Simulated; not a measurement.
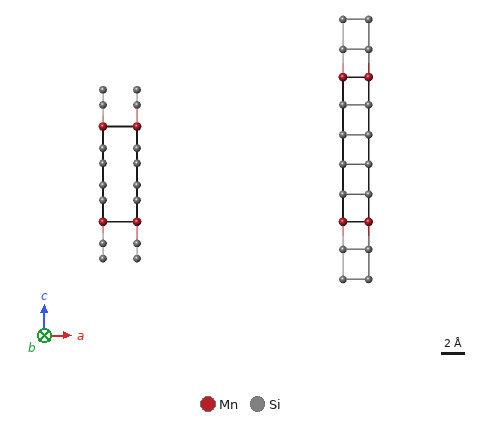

Two geometries of crystalline MnSi4 (a generated structure, set up in P6/mmm) (coarse preliminary run), drawn at one scale. One is the start of a relaxation, the other its converged end. A ball-and-stick model of the cell of the calculation, seen along the b axis.

Theory: DFT PBE, scalar-relativistic, plane waves, PAW. Settings: plane-wave cutoff 420 eV; k-point mesh 6 × 6 × 2; occupations gaussian; smearing width 0.1 eV; collinear spin; cell and atoms relaxed; force threshold 0.04 eV/Å; at most 70 steps.

Which geometry has the lower energy?

The right one is the relaxed one. The largest moves relative to the cell, 0.46 Å, are those of Si atoms. Mn stays in place. Cell: a = b 3.462 → 2.611 Å (−24.6 %), c 8.395 → 12.751 Å (+51.9 %). Volume −13.6 %. Some distances before and after: Mn–Si 3.241 → 5.079 Å, Si–Si 1.336 → 2.644 Å, Si–Si 3.462 → 2.611 Å, Mn–Mn 3.462 → 2.611 Å. The space group stays P6/mmm (No. 191). The energy falls by 9145 meV per atom in 18 accepted moves (20 points after the start). The largest force component goes from 62 to 0.0064 eV/Å. Pressure: 142.65 GPa at the start and 0.03 GPa at the end. At 2 points the geometry stayed and the basis and grid were re-selected for the new cell (energy shift of 101 meV per atom at most each time). The run may lie on a higher electronic state than the lowest, so the end point isn't shown to be the ground-state structure.

Limits of the set-up: the k-point mesh is coarse for a cell with partly filled bands.

Time and hardware: the PBE cell relaxation behind this (5 atoms in its input) took 5.8 min on one thread of AMD EPYC 7571, with a peak memory of 0.52 GiB. Launch command: `dft run input.yaml --threads 1 --pin off --max-ram 2560MiB --backend cpu --events-out ev --progress --plain --runs-dir out`. The host was shared with other jobs. The program was a development build.
